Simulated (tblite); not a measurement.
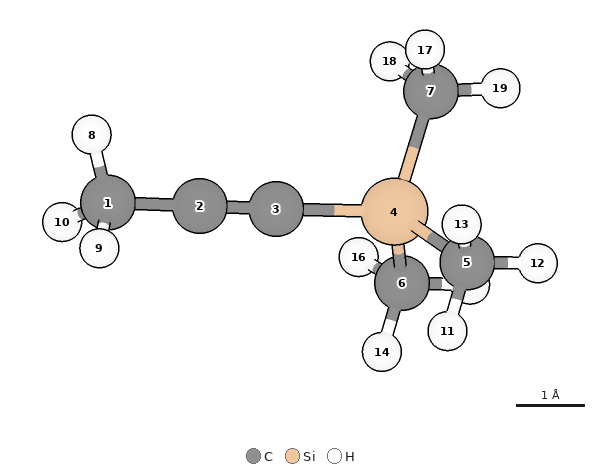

*The input geometry (ball-and-stick view, seen at a tilt; atoms are numbered from 1 in the order of the input).*

Bond lengths as drawn: C–C 1.21 to 1.45 Å, C–H 1.09 Å and C–Si 1.85 to 1.91 Å.

# Frequency calculation of C₆H₁₂Si

The run: frequency calculation of C₆H₁₂Si (1-(trimethylsilyl)propyne), SMILES CC#C[Si](C)(C)C. Method and program: GFN2-xTB harmonic vibrations, gas phase (tblite 0.8.0).

**Input file**
```
{"job": {"kind": "ir", "xc": "GFN2-xTB", "basis": "xTB"}, "charge": 0, "multiplicity": 1}
C      3.681074     0.030908    -0.136321
C      2.236204     0.010505    -0.072344
C      1.032299    -0.008328    -0.019617
Si    -0.821523    -0.011276     0.036571
C     -1.477847    -0.990006    -1.462976
C     -1.399014    -0.836084     1.656110
C     -1.420399     1.797637    -0.039983
H      4.023815     0.991079    -0.522113
H      4.035478    -0.761483    -0.795455
H      4.101482    -0.120921     0.857663
H     -1.148565    -2.024225    -1.430340
H     -2.563974    -0.990871    -1.493243
H     -1.123133    -0.563073    -2.396203
H     -1.070685    -1.869729     1.707732
H     -2.482158    -0.830658     1.740420
H     -0.998788    -0.321601     2.524292
H     -1.070435     2.286154    -0.944395
H     -1.048679     2.369125     0.805118
H     -2.504761     1.861349    -0.029841
```

The first line tells a small driver script what to run in tblite; the rest is the geometry in Å.

Launch command:
```bash
OMP_NUM_THREADS=1 python <driver script> task.json out
```

**Log**
```
mode    cm-1     km/mol
  1     -16.8      0.00
  2      73.5      0.44
  3      73.7      0.43
  4      92.3      0.00
  5     108.4      0.00
  6     111.7      0.00
  7     166.1      0.01
  8     167.8      0.02
  9     183.8      7.77
 10     237.5     22.59
 11     238.2     22.34
 12     325.0      5.59
 13     325.3      5.66
 14     505.3     20.81
 15     664.3     29.01
 16     739.0     18.74
 17     740.0     18.28
 18     786.2      0.00
 19     792.5      5.64
 20     793.4      5.58
 21     859.3    207.64
 22     859.7    207.41
 23     864.3    300.07
 24    1016.3      5.10
 25    1016.5      5.10
 26    1101.1     10.49
 27    1375.1     11.26
 28    1375.2     11.22
 29    1377.9      2.27
 30    1383.1      1.25
 31    1452.5      5.86
 32    1452.9      5.90
 33    1485.6      0.00
 34    1491.2      0.03
 35    1491.3      0.02
 36    1492.2      0.03
 37    1492.5      0.03
 38    1498.9      0.01
 39    2322.8    215.50
 40    3000.5     20.81
 41    3001.9     20.72
 42    3008.7     29.97
 43    3032.3      4.85
 44    3033.7      6.69
 45    3038.7     98.55
 46    3040.7      1.46
 47    3042.7     22.00
 48    3043.3     16.07
 49    3044.3     28.44
 50    3048.5     62.94
 51    3048.9     59.55
ZPE 412.311  H(298)-E 446.922  G(298)-E 314.353 kJ/mol  S 444.64 J/(mol K)
```

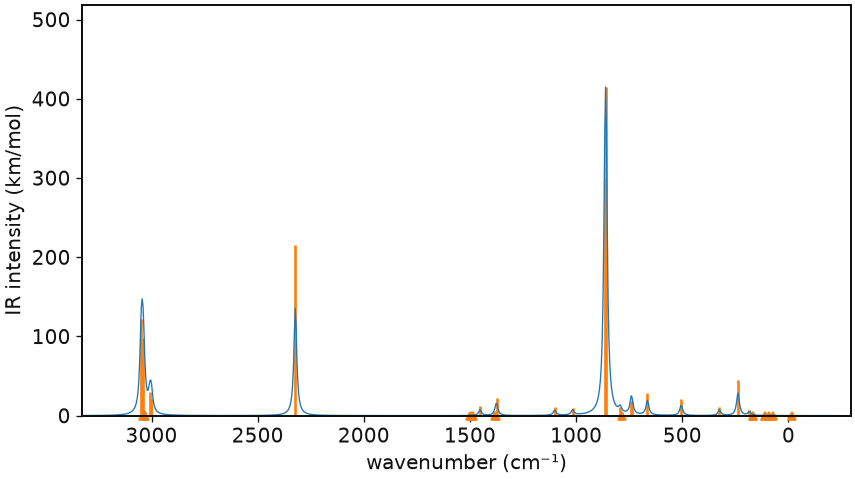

*Harmonic infrared spectrum, unscaled: sticks (degenerate modes added up, dark ones marked on the axis) with a Lorentzian envelope of 16 cm⁻¹ full width, scaled to the tallest stick; imaginary modes are drawn at negative wavenumbers.*

51 modes from 17i to 3049 cm⁻¹, 1 imaginary beyond 8i (17i cm⁻¹): not a clean minimum; so soft a mode can be a shallow saddle, an incomplete relaxation or noise of the force constants. The strongest line is at 860 cm⁻¹ (415 km/mol).

**Summary**

```tsv
quantity	value
outcome	converged
total energy	−560.8741 eV
zero-point energy	98.5450 kcal/mol
hardware	1 CPU thread, shared host
wall time	1.4 s
peak memory	0.19 GiB
```

Hardware used: one thread of Intel Xeon Platinum 8259CL. The machine was shared with other jobs.
